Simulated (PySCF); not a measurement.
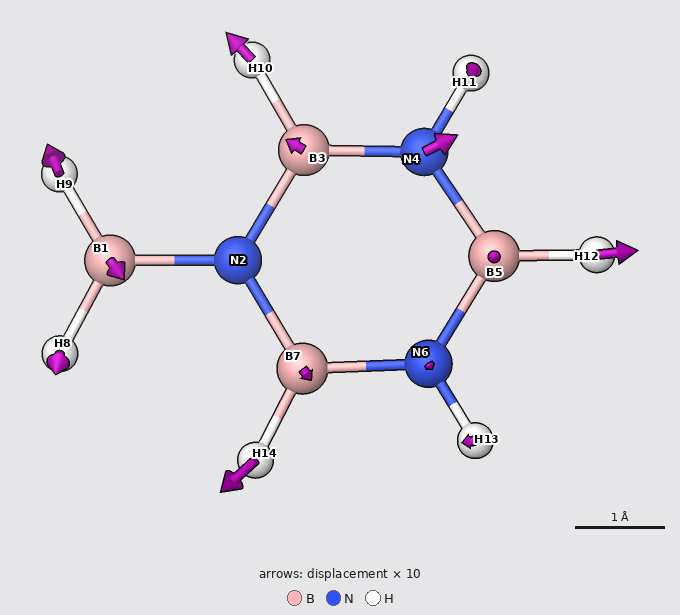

This is a relaxation of B4N3H7. The starting structure is drawn; purple arrows show the displacements, 10 times their true length. The two geometries are superimposed by the best rigid fit.

A ball-and-stick model, seen face on.

The start comes from GFN2-xTB. Its atoms were then displaced at random by about 0.01 Å.

Level of theory: PBE0-D3(BJ)/def2-SVP geometry optimisation, gas phase (PySCF 2.14.0, density-fitted response routines). 

Describe the change and its energy.

Answer. The energy falls by 0.243 eV in 8 geometry steps. H14 moves most after the best rigid fit: 0.060 Å. Largest moves by element: H 0.060 Å, N 0.045 Å, B 0.032 Å. Among the contacts that change: B1–H9 1.139 → 1.209 Å, B3–N4 1.360 → 1.420 Å, B5–H12 1.161 → 1.208 Å, N4–H11 1.034 → 1.012 Å. Among the angles between lasting bonds that change: B5–N4–H11 115.5° → 118.7°, N4–B5–H12 123.7° → 121.5°, B3–N4–B5 125.1° → 123.0°. The run took 57 s on 1 thread of Arm Neoverse V1 (shared host).
